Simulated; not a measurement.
**Cs3IO (element-swapped structure): how the settings move a single-point run**

Aim: see which settings change the result for Cs3IO (element-swapped structure), by how much, and at what cost.

Method: reference: DFT r2SCAN, plane waves, PAW, scalar-relativistic, no spin polarisation.

1 further run of the same task is left out (it didn't finish).

## (1) Starting point

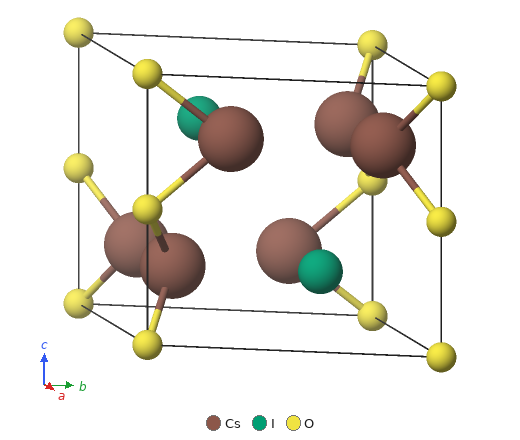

The starting structure, seen slightly off an axis (caesium brown, iodine teal, oxygen yellow). Atoms on the faces are drawn again on the opposite ones.

As a file:

```cif
data_structure
_symmetry_space_group_name_H-M 'P 1'
_symmetry_Int_Tables_number 1
_cell_length_a 7.9756
_cell_length_b 7.9756
_cell_length_c 7.0975
_cell_angle_alpha 90.000
_cell_angle_beta 90.000
_cell_angle_gamma 60.000
_cell_volume 390.98
loop_
_atom_site_label
_atom_site_type_symbol
_atom_site_fract_x
_atom_site_fract_y
_atom_site_fract_z
_atom_site_occupancy
Cs1 Cs 0.16078 0.16078 0.25000 1
Cs2 Cs 0.83922 0.32156 0.75000 1
Cs3 Cs 0.67844 0.16078 0.25000 1
Cs4 Cs 0.83922 0.83922 0.75000 1
Cs5 Cs 0.16078 0.67844 0.25000 1
Cs6 Cs 0.32156 0.83922 0.75000 1
I1 I 0.66667 0.66667 0.25000 1
I2 I 0.33333 0.33333 0.75000 1
O1 O 0.00000 0.00000 0.00000 1
O2 O 0.00000 0.00000 0.50000 1
```

## (2) The reference run

Input file input.yaml:

```yaml
crystal:
  lattice:
    - [3.987778, 6.907033, 0.0]
    - [-3.987778, 6.907033, 0.0]
    - [0.0, 0.0, 7.097499]
  atoms:
    - { symbol: Cs, position: [0.16078, 0.16078, 0.25] }
    - { symbol: Cs, position: [0.83922, 0.32156, 0.75] }
    - { symbol: Cs, position: [0.67844, 0.16078, 0.25] }
    - { symbol: Cs, position: [0.83922, 0.83922, 0.75] }
    - { symbol: Cs, position: [0.16078, 0.67844, 0.25] }
    - { symbol: Cs, position: [0.32156, 0.83922, 0.75] }
    - { symbol: I, position: [0.66667, 0.66666, 0.25] }
    - { symbol: I, position: [0.33333, 0.33334, 0.75] }
    - { symbol: O, position: [0.0, 0.0, 0.0] }
    - { symbol: O, position: [0.0, 0.0, 0.5] }
  symmetry: { tolerance: 0.0003 }
kpoints:
  mp_grid: { grid: [3, 3, 3], shift: [0, 0, 0] }
magnetization:
  spin_polarized: false
scf:
  occupations: { method: gaussian, width: 0.117 }
hamiltonian:
  pseudopotentials: { kind: paw }
  xc: r2scan
basis:
  ecutwfc: 500
output:
  forces: true
  stress: true
  eigenvalues: true
```

Run with:

```sh
> dft run input.yaml --threads 1 --pin off --max-ram 2560MiB --backend cpu --events-out ev --progress --plain --runs-dir out
```

The log of the run, cut to the lines that bear on the results:

```text
Warning: the atoms were moved onto the symmetric positions of the space group found under crystal.symmetry.tolerance 3.0e-4 (fractional; no operation is sought that the atoms, as they stand in a round, miss by more than twice it, and no atom is moved by as much as it), and the run uses [...]
Warning: RAYON_NUM_THREADS=1 ignored (pool sized by the plan → 1); use --threads N
[...]
Pseudopotentials: kind: paw
Pseudopotential: Cs, paw, valence charge 9, recommended cutoff 500 eV (meta_gga), Cs.paw
Pseudopotential: I, paw, valence charge 17, recommended cutoff 500 eV (meta_gga), I.paw
Pseudopotential: O, paw, valence charge 6, recommended cutoff 500 eV (meta_gga), O.paw
Functional definition: r2SCAN
[...]
Crystal: 10 atoms, lattice volume = 390.983 Å³
Basis set: ecut = 500 eV, 10015 PW (Γ), exchange–correlation on 240×240×216 points (64 copies of the dense FFT grid, shifted against one another)
Bands: 60, of which v1, the nominal top of the filled ones, is band 50 counted from 1 (49 counted from 0)
Symmetry: 24 space group operations
Space group: P63/mmc (ITA 194), of the structure as read, at distance tolerance 2.2e-3 Å
k-points: 6 of 27
[...]
SCF iter   1: F=—  HF=-50317.916645 eV  |F-HF|=—  |Δ(HF+E_count)|=         —  Δρ=7.74e-3  dr2=4.29e-1  dr2_τ=1.17e-1  ethr=1.77e-3  ⟨swp⟩=11.5  Hψ=1879  notcnv=0
[...]
SCF iter   8: F=-50317.999731 eV  HF=-50317.999731 eV  |F-HF|=8.92e-9  |Δ(HF+E_count)|=   3.80e-8  Δρ=1.87e-6  dr2=1.84e-8  dr2_τ=5.88e-10  ethr=1.00e-10  ⟨swp⟩=14.5  Hψ=1758  notcnv=0
[...]
SCF converged after 8 iterations
Free energy (F): -50317.999731 eV
[...]
E sigma→0 (E₀):  -50317.999731 eV
Fermi energy:    6.958398 eV
[...]
--- Forces (eV/Å), atoms counted from 1 ---
  atom   1  Cs     0.00000000    -0.30096812     0.00000000
  atom   2  Cs     0.26064604    -0.15048406     0.00000000
  atom   3  Cs     0.26064604     0.15048406     0.00000000
  atom   4  Cs     0.00000000     0.30096812     0.00000000
  atom   5  Cs    -0.26064604     0.15048406     0.00000000
  atom   6  Cs    -0.26064604    -0.15048406     0.00000000
  atom   7  I      0.00000000     0.00000000     0.00000000
  atom   8  I      0.00000000    -0.00000000     0.00000000
[...]
--- Stress (GPa, compression-positive) ---
        0.093591       0.000000       0.000000
        0.000000       0.093591       0.000000
        0.000000       0.000000       0.204549
  P = ⅓ Tr σ = 0.1306 GPa (1.306 kbar)
--- Band table (eV; the first three rows and the last of 6) ---
[...]
```

It took 27 s on 1 thread of Arm Neoverse V1, shared host; peak memory 1.5 GiB.

## (3) Variant: mp_grid.shift [0.5, 0.5, 0.5], xc lda, ecutwfc 29.4 Ry

input.yaml: that of step 2 with these lines changed.

```diff
@@ -18,3 +18,3 @@
 kpoints:
-  mp_grid: { grid: [3, 3, 3], shift: [0, 0, 0] }
+  mp_grid: { grid: [3, 3, 3], shift: [0.5, 0.5, 0.5] }
 magnetization:
@@ -25,5 +25,5 @@
   pseudopotentials: { kind: paw }
-  xc: r2scan
+  xc: lda
 basis:
-  ecutwfc: 500
+  ecutwfc: "29.4 Ry"
 output:
```

Run with:

```sh
> dft run input.yaml --threads 1 --pin off --max-ram 2560MiB --backend cpu --events-out ev --progress --plain --runs-dir out
```

The log of the run:

```text
Warning: the atoms were moved onto the symmetric positions of the space group found under crystal.symmetry.tolerance 3.0e-4 (fractional; no operation is sought that the atoms, as they stand in a round, miss by more than twice it, and no atom is moved by as much as it), and the run uses the moved positions. Before a round's move an operation carried an atom to 7.98e-5 Å from where it should land, the largest such distance. Atom 6 (counting from 0) moved farthest, by 4.60e-5 Å; the longest move in fractions of the cell, of whichever atom, is 0.02 of the tolerance, in 1 round. To run the atoms as typed, lower crystal.symmetry.tolerance until the operations that they miss are no longer found, or set crystal.symmetry.detect: false (a key that needs symmetry detection or time reversal refuses this as the deck is read). The positions used, in the order of the run's atom list: position: [0.16078, 0.16078, 0.25]; position: [0.83922, 0.32156, 0.75]; position: [0.67844, 0.16078, 0.25]; position: [0.83922, 0.83922, 0.75]; position: [0.16078, 0.67844, 0.25]; position: [0.32156, 0.83922, 0.75]; position: [0.6666666666666666, 0.6666666666666666, 0.25]; position: [0.3333333333333333, 0.3333333333333333, 0.75]; position: [0.0, 0.0, 0.0]; position: [0.0, 0.0, 0.5]; The lattice was moved too: crystal.lattice keeps the space group found at crystal.symmetry.tolerance 3.0e-4 only nearly: the operation that it misses by the most changes a squared length by the fraction 2.77e-7. The run uses the lattice that is a stretch of the typed one, with no rotation, onto the one that keeps every operation to a double's rounding (on a very oblique basis the stretch itself rounds by more); the deck's lattice vector that moved farthest moved by 6.38e-7 Å. To run the lattice as typed, set crystal.symmetry.tolerance under 2.77e-7, the least fraction by which an operation that the lattice misses changes a squared length (the same key also sets how far an atom may lie from its image, so lowering it can lose operations that the atoms keep only within it), or set crystal.symmetry.detect: false, as for the atoms. crystal.lattice made exact, in Å and degrees: [[3.987777680925827, 6.907033552652724, 0.0], [-3.987777680925827, 6.907033552652724, 0.0], [0.0, 0.0, 7.097499]]. Pasted over the deck's crystal.lattice, beside positions in fractional coordinates, it runs the same cell (given as lengths and angles, that cell in the form's own orientation, a rigid turn of the misfit's size from the one run here, for which a checkpoint.post_process_only pass over this run's state can be refused: where this run relaxes nothing, give such a pass this deck's own crystal.lattice, as typed; behind a relaxation, as crystal.lattice, the state's own cell, identity.cell in its checkpoint.json), and a matrix so pasted ends this notice, except on a very skew basis of the lattice, where the rounding of the pasted numbers themselves can read as a misfit: the cell is then moved again, and that move is told again. The lattice as run is in this notice's lattice.as_run_ang field (Run.prep()["deck_notices"] in Python, the deck_notice line of an events file, deck_notices of dft run --dry-run=json, or deck_notices in record.json in the deck's checkpoint.write directory).
Warning: basis.ecutwfc = 400.00737781602356 eV is below the records' recommended 420 eV, and the density's cutoff is lower with it unless basis.ecutrho_ratio is high enough to keep the records' density cutoff: compare with a run at a higher cutoff
Warning: crystal.symmetry: narrowed to the stabiliser of the k-point mesh — unitary ops 24 → 8; excluded 16 operations that carry a point of the 3×3×3 mesh (shift [0.5, 0.5, 0.5]) off the mesh (the run samples exactly the mesh kpoints.mp_grid names, as under crystal.symmetry.detect: false, and its converged state has the mesh's symmetry, not the crystal's; ε∞, the Born charges and the force constants of a linear response (`dielectric:` by the response, `phonons.method: dfpt`) are averaged over those of the crystal's operations that the state keeps within a tolerance, where `mesh_tensors`, `unaveraged_element` or `gamma_mean_max_change_ev_ang2` stands beside them; a row that `dielectric.field_direction` solves alone is averaged likewise, with nothing beside; a Γ-centred mesh of equal divisions is mapped onto itself by every operation and keeps the whole group, as does a half-shifted one under kpoints.further_shifts: images)
Warning: RAYON_NUM_THREADS=1 ignored (pool sized by the plan → 1); use --threads N
Engine: dft, aarch64-unknown-linux-gnu
[... 1 set-up line as earlier in the session ...]
Pseudopotential: Cs, paw, valence charge 9, recommended cutoff 420 eV (normal), Cs.paw
Pseudopotential: I, paw, valence charge 17, recommended cutoff 420 eV (normal), I.paw
Pseudopotential: O, paw, valence charge 6, recommended cutoff 420 eV (normal), O.paw
Functional definition: SPW92
  exchange = slater_x
  correlation = pw_c
Crystal: 10 atoms, lattice volume = 390.983 Å³
Basis set: ecut = 400.00737781602356 eV, 7121 PW (Γ)
Bands: 60, of which v1, the nominal top of the filled ones, is band 50 counted from 1 (49 counted from 0)
Symmetry: 8 space group operations
k-points: 8 of 27
Non-local potential: Cs, projectors of the file, l = 0: 3, l = 1: 2, l = 2: 2, l = 3: 2
Non-local potential: I, projectors of the file, l = 0: 2, l = 1: 2, l = 2: 2, l = 3: 2
Non-local potential: O, projectors of the file, l = 0: 2, l = 1: 2, l = 2: 1
PAW form: soft (Blöchl's): semilocal exchange-correlation on the pseudo side does not see the compensation charge
PAW frozen core: Cs, regenerated for the run's functional, and the local potential with it (the file was generated under x = pbe(κ = 0.804, μ = 0.2195149727645171), c = pbe(β = 0.06672455060314922))
PAW frozen core: I, regenerated for the run's functional, and the local potential with it (the file was generated under x = pbe(κ = 0.804, μ = 0.2195149727645171), c = pbe(β = 0.06672455060314922))
PAW frozen core: O, regenerated for the run's functional, and the local potential with it (the file was generated under x = pbe(κ = 0.804, μ = 0.2195149727645171), c = pbe(β = 0.06672455060314922))
PAW one-centre angular grid: Cs, 194 points (default); XC on 64 Gauss nodes
PAW one-centre angular grid: I, 590 points (default); XC on 64 Gauss nodes
PAW one-centre angular grid: O, 110 points (default); XC on 64 Gauss nodes
Initial density: superposition of atomic densities (neutral atoms: chi_scale 0, normalization atom), corrected by the library's trained network
Initial wavefunctions: pseudopotential atomic-orbital guess
Functional: x = slater, c = lda
SCF iter   1: F=—  HF=-48860.008013 eV  |F-HF|=—  |Δ(HF+E_count)|=         —  Δρ=7.02e-3  dr2=1.89e-1  ethr=1.77e-3  ⟨swp⟩=12.1  Hψ=2553  notcnv=0
preconditioner: auto → Resta (q_TF=auto, 2.174 Å⁻¹)  ε∞=3.5  [insulator: Δε(μ)=1.792 eV  Ē_g=9.865 eV  σ=0.117 eV  W_gap=1.00  n_scr=70 (ndim 8)  ℏωp=15.5 eV  f_vac=0.037  D(μ)=0.00/eV (n_scr^D=0)  ε∞_Penn≈3.5]
SCF iter   2: F=—  HF=-48859.987594 eV  |F-HF|=—  |Δ(HF+E_count)|=   2.04e-2  Δρ=5.54e-3  dr2=1.15e-1  ethr=1.89e-4  ⟨swp⟩=2.4  Hψ=916  notcnv=0  defer=13
SCF iter   3: F=—  HF=-48859.969327 eV  |F-HF|=—  |Δ(HF+E_count)|=   1.83e-2  Δρ=1.74e-3  dr2=8.57e-3  ethr=1.15e-4  ⟨swp⟩=2.0  Hψ=730  notcnv=0  defer=7
automatic band count: iteration 3 solves 58 bands in place of 60: the levels show a gap, and the empty bands left out lie too high to hold charge; the band table lists the bands solved (type scf.n_extra_bands for more)
SCF iter   4: F=—  HF=-48859.968146 eV  |F-HF|=—  |Δ(HF+E_count)|=   1.18e-3  Δρ=3.24e-4  dr2=4.48e-4  ethr=8.57e-6  ⟨swp⟩=2.8  Hψ=818  notcnv=0  defer=4
SCF iter   5: F=—  HF=-48859.968167 eV  |F-HF|=—  |Δ(HF+E_count)|=   2.10e-5  Δρ=8.26e-5  dr2=4.67e-5  ethr=4.48e-7  ⟨swp⟩=2.0  Hψ=791  notcnv=0  defer=4
SCF iter   6: F=—  HF=-48859.968356 eV  |F-HF|=—  |Δ(HF+E_count)|=   1.89e-4  Δρ=2.67e-5  dr2=3.76e-6  ethr=4.67e-8  ⟨swp⟩=2.6  Hψ=840  notcnv=0  defer=4
SCF iter   7: F=—  HF=-48859.968357 eV  |F-HF|=—  |Δ(HF+E_count)|=   1.58e-6  Δρ=6.24e-6  dr2=2.28e-7  ethr=3.76e-9  ⟨swp⟩=2.0  Hψ=826  notcnv=0  defer=4
SCF iter   8: F=-48859.968357 eV  HF=-48859.968357 eV  |F-HF|=5.82e-10  |Δ(HF+E_count)|=   8.56e-8  Δρ=1.31e-6  dr2=7.64e-9  ethr=1.00e-10  ⟨swp⟩=13.9  Hψ=2163  notcnv=0
SCF 1 converged in 8 iterations: F = -48859.968357 eV  dr2 = 7.64e-9
SCF converged after 8 iterations
Free energy (F): -48859.968357 eV
Harris-Foulkes:  -48859.968357 eV  (|F-HF|=5.82e-10)
Internal energy: -48859.968357 eV  (E = F + TS)
E sigma→0 (E₀):  -48859.968357 eV
Fermi energy:    6.528378 eV
--- Per-component energies (eV) ---
  E_band       = -1039.518672
  E_kinetic    = 1584.598759
  E_local      = -6851.317312  (includes V_loc(G=0)·N_el)
  E_nonlocal   = 125.105640
  E_hartree    = 3182.125698
  E_xc         = -1441.286321
  E_vxc        = -1210.031965  (∫ρ·V_xc dr)
  E_paw        = -39031.160219  (= ΣΔE_a)
  E_vpaw       = -1052.125327  (= ΣTr[D̂ρ^β])
  E_aug_tail   = 0.005404  (compensation charges beyond the density's cutoff)
  E_ewald      = -6431.419616
  E_core_change = 3.379611  (= ΣΔE_core)
  E_smearing   = -0.000000  (= −TS)
  E_closure    = -0.000000  (closes the sum)
  Σ components = -48859.968357   (vs F -48859.968357, Δ=0.00e0)
--- Forces (eV/Å), atoms counted from 1 ---
  atom   1  Cs     0.00000000    -0.51098716     0.00000000
  atom   2  Cs     0.44236653    -0.25543410     0.00000000
  atom   3  Cs     0.44236653     0.25543410     0.00000000
  atom   4  Cs     0.00000000     0.51098716     0.00000000
  atom   5  Cs    -0.44236653     0.25543410     0.00000000
  atom   6  Cs    -0.44236653    -0.25543410     0.00000000
  atom   7  I      0.00000000     0.00015699     0.00000000
  atom   8  I      0.00000000    -0.00015699     0.00000000
  atom   9  O      0.00000000     0.00000000    -0.00000000
  atom  10  O      0.00000000     0.00000000     0.00000000
  max |Σ_I F_I| component: 1.11e-16 eV/Å
--- Stress (GPa, compression-positive) ---
       -1.987380       0.000000       0.000000
        0.000000      -1.992571       0.000000
        0.000000       0.000000      -1.678981
  P = ⅓ Tr σ = -1.8863 GPa (-18.863 kbar)
--- Band table (eV; the first three rows and the last of 8) ---
  k-point 0: bands = ["-39.3793", "-39.3793", "-39.3793", "-39.3793", "-39.3783", "-39.3783", "-39.3780", "-39.3780", "-39.3779", "-39.3779", "-16.0172", "-15.8889", "-15.8239", "-15.8139", "-15.7698", "-15.7615", "-8.8043", "-8.7683", "-7.1388", "-7.1331", "-3.3690", "-3.2688", "-3.2625", "-3.1781", "-3.1501", "-2.9073", "-2.8862", "-2.8036", "-2.7784", "-2.5536", "-2.3791", "-2.3583", "-2.3068", "-2.3044", "-2.1639", "-2.1275", "-2.1151", "-2.0336", "2.8174", "2.8513", "2.8939", "2.9471", "2.9628", "3.0276", "5.1099", "5.2670", "5.3020", "5.3121", "5.3241", "5.5193", "7.4873", "8.2127", "8.2200", "8.3125", "8.3898", "8.7332", "8.8811", "9.1510"]
  k-point 1: bands = ["-39.3793", "-39.3793", "-39.3793", "-39.3793", "-39.3783", "-39.3783", "-39.3780", "-39.3780", "-39.3779", "-39.3779", "-15.9536", "-15.9536", "-15.7972", "-15.7972", "-15.7878", "-15.7878", "-8.7835", "-8.7835", "-7.1404", "-7.1404", "-3.3138", "-3.3138", "-3.2971", "-3.2971", "-3.1608", "-3.1608", "-2.5755", "-2.5755", "-2.5075", "-2.5075", "-2.4650", "-2.4650", "-2.3984", "-2.3984", "-2.1458", "-2.1458", "-2.0823", "-2.0823", "2.7738", "2.7738", "2.9505", "2.9505", "3.0079", "3.0079", "5.2567", "5.2567", "5.2759", "5.2759", "5.3054", "5.3054", "8.2883", "8.2883", "8.3546", "8.3546", "8.5069", "8.5069", "9.1525", "9.1525"]
  k-point 2: bands = ["-39.3793", "-39.3793", "-39.3793", "-39.3793", "-39.3783", "-39.3783", "-39.3780", "-39.3780", "-39.3779", "-39.3779", "-15.9782", "-15.8691", "-15.8476", "-15.8280", "-15.7908", "-15.7657", "-8.7940", "-8.7670", "-7.1552", "-7.1541", "-3.1956", "-3.1533", "-3.0863", "-3.0365", "-2.9041", "-2.8803", "-2.8444", "-2.7617", "-2.7381", "-2.6632", "-2.6218", "-2.4674", "-2.3868", "-2.3618", "-2.3137", "-2.2484", "-2.1998", "-2.1181", "2.5997", "2.6663", "2.7934", "2.8296", "2.8526", "2.8899", "5.2380", "5.2678", "5.3228", "5.3517", "5.3961", "5.5629", "8.3312", "8.4891", "8.6307", "8.8993", "9.0651", "9.3277", "9.4387", "9.5048"]
  k-point 7: bands = ["-39.3793", "-39.3793", "-39.3793", "-39.3793", "-39.3783", "-39.3783", "-39.3780", "-39.3780", "-39.3779", "-39.3779", "-15.9160", "-15.9160", "-15.8367", "-15.8367", "-15.7880", "-15.7880", "-8.7779", "-8.7779", "-7.1597", "-7.1597", "-3.2452", "-3.2452", "-3.1023", "-3.1023", "-2.8133", "-2.8133", "-2.7124", "-2.7124", "-2.6221", "-2.6221", "-2.5393", "-2.5393", "-2.4343", "-2.4343", "-2.3888", "-2.3888", "-2.1158", "-2.1158", "2.5979", "2.5979", "2.8187", "2.8187", "2.9166", "2.9166", "5.2508", "5.2508", "5.3230", "5.3230", "5.4570", "5.4570", "8.6110", "8.6110", "8.7333", "8.7333", "9.1827", "9.1827", "9.2362", "9.2363"]
```

Wall time 15 s (1 thread of Arm Neoverse V1, shared host); peak memory 0.58 GiB.

After a change of functional the difference of the totals has no physical meaning; the pressure goes from 0.1 to -1.9 GPa, the gap on the mesh goes from 2.08 to 1.92 eV and the largest force goes from 0.30 to 0.51 eV/Å. The k-point mesh and cutoff changed too. The cutoff is under what these potentials recommend, as the log warns, so basis error is mixed in. Cost: 15 s against 27 s.

## (4) Variant: dispersion d3bj

input.yaml: that of step 2 with these lines changed.

```diff
@@ -26,2 +26,3 @@
   xc: r2scan
+  dispersion: d3bj
 basis:
```

Run with:

```sh
> dft run input.yaml --threads 1 --pin off --max-ram 2560MiB --backend cpu --events-out ev --progress --plain --runs-dir out
```

The log of the run, cut to the lines that bear on the results:

```text
Warning: the atoms were moved onto the symmetric positions of the space group found under crystal.symmetry.tolerance 3.0e-4 (fractional; no operation is sought that the atoms, as they stand in a round, miss by more than twice it, and no atom is moved by as much as it), and the run uses [...]
Warning: the engine holds no damping parameters fitted to this dispersion correction and functional, so the run takes those fitted to r2scan beside the three-body term, which d3bj leaves out (hamiltonian.dispersion, under Limitations)
Warning: RAYON_NUM_THREADS=1 ignored (pool sized by the plan → 1); use --threads N
[...]
[... 5 set-up lines as earlier in the session ...]
[...]
Crystal: 10 atoms, lattice volume = 390.983 Å³
Basis set: ecut = 500 eV, 10015 PW (Γ), exchange–correlation on 240×240×216 points (64 copies of the dense FFT grid, shifted against one another)
[...]
k-points: 6 of 27
[...]
SCF iter   1: F=—  HF=-50318.869010 eV  |F-HF|=—  |Δ(HF+E_count)|=         —  Δρ=7.74e-3  dr2=4.29e-1  dr2_τ=1.17e-1  ethr=1.77e-3  ⟨swp⟩=11.5  Hψ=1879  notcnv=0
[...]
SCF iter   8: F=-50318.952097 eV  HF=-50318.952097 eV  |F-HF|=8.92e-9  |Δ(HF+E_count)|=   3.80e-8  Δρ=1.87e-6  dr2=1.84e-8  dr2_τ=5.88e-10  ethr=1.00e-10  ⟨swp⟩=14.5  Hψ=1758  notcnv=0
[...]
SCF converged after 8 iterations
Free energy (F): -50318.952097 eV
[...]
E sigma→0 (E₀):  -50318.952097 eV
Fermi energy:    6.958398 eV
[...]
--- Forces (eV/Å), atoms counted from 1 ---
  atom   1  Cs     0.00000000    -0.30229555     0.00000000
  atom   2  Cs     0.26179563    -0.15114777     0.00000000
  atom   3  Cs     0.26179563     0.15114777     0.00000000
  atom   4  Cs     0.00000000     0.30229555     0.00000000
  atom   5  Cs    -0.26179563     0.15114777     0.00000000
  atom   6  Cs    -0.26179563    -0.15114777     0.00000000
  atom   7  I      0.00000000     0.00000000     0.00000000
  atom   8  I      0.00000000    -0.00000000     0.00000000
[...]
--- Stress (GPa, compression-positive) ---
       -0.316697       0.000000       0.000000
        0.000000      -0.316697       0.000000
        0.000000       0.000000      -0.200412
  P = ⅓ Tr σ = -0.2779 GPa (-2.779 kbar)
--- Band table (eV; the first three rows and the last of 6) ---
[...]
```

Run time: 27 s. Hardware: 1 thread of Arm Neoverse V1, shared host; peak memory 1.5 GiB.

The energy moves by -95.2 meV/atom, nearly all of it the dispersion term itself (-95.2 meV/atom); that offset belongs to the model and is no gain or loss of stability; the pressure goes from 0.1 to -0.3 GPa. The damping parameters are borrowed, as the log notes.

## (5) The same system, input altered

input.yaml: that of step 2 with these lines changed.

```diff
@@ -23,2 +23,3 @@
   occupations: { method: gaussian, width: 0.117 }
+  max_iter: 100
 hamiltonian:
@@ -26,2 +27,3 @@
   xc: r2scan
+  hubbard: { sites: [{ species: O, l: f, u_eff: 4.0 }] }
 basis:
```

Run with:

```sh
> dft run input.yaml --threads 1 --pin off --max-ram 2560MiB --backend cpu --events-out ev --progress --plain --runs-dir out
```

The log of the run:

```text
Error: inconsistent input (hamiltonian.hubbard.sites[].l, hamiltonian.hubbard.sites[].shell): the file of O doesn't list 4f, and it can't be added: PBE doesn't bind the shell 4f of the free atom, whose level lies at +1.15 eV. Type an atom or ion with it (hamiltonian.pseudopotentials.projection_atoms), take another file or name another shell
```

Run time: 0.36 s. Hardware: 1 thread of Arm Neoverse V1, shared host; peak memory 0.086 GiB.

(Part 1 of 2 ends here.)
